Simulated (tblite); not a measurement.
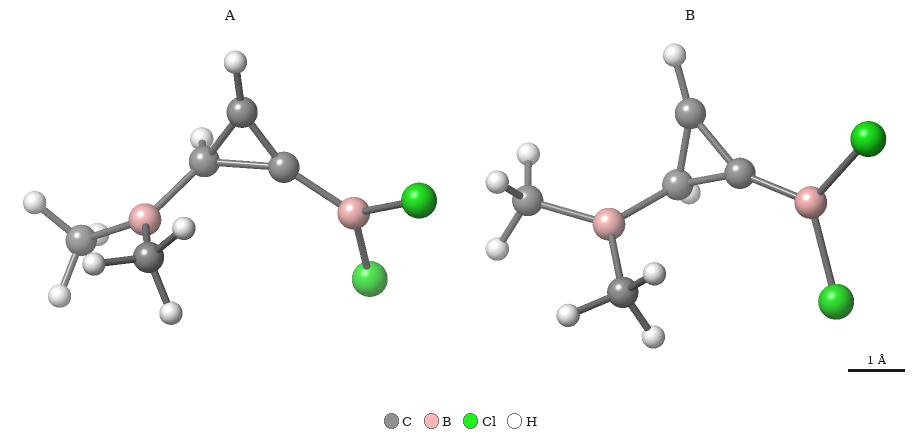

Two geometries of C5H8B2Cl2, drawn at one scale. One is the start of a relaxation, the other its converged end. A ball-and-stick model, seen at a tilt.

All numbers below come from GFN2-xTB geometry optimisation, gas phase (tblite). 

Question: Which of the two is the end point?

Answer: Structure A is the relaxed one. The atom that moves furthest after the best rigid fit is an H atom (1.78 Å). By element the largest moves are H 1.78 Å, Cl 1.74 Å, C 0.96 Å, B 0.62 Å. Some distances before and after: C–C 1.396 → 1.557 Å, C–C 1.441 → 1.307 Å, B–Cl 1.849 → 1.725 Å, C–C 1.385 → 1.500 Å. Among the angles between lasting bonds that change: C–C–C 62.4° → 50.6°, B–C–C 112.9° → 122.3°, C–C–C 59.2° → 67.0°. Among other motions, torsion angles change about B–C by about 70°, B–C by about 45°, B–C by about 30°. Over 140 geometry steps the energy falls by 1.643 eV. The run took 2.2 s on 1 thread of Arm Neoverse N1, with other jobs on the host.
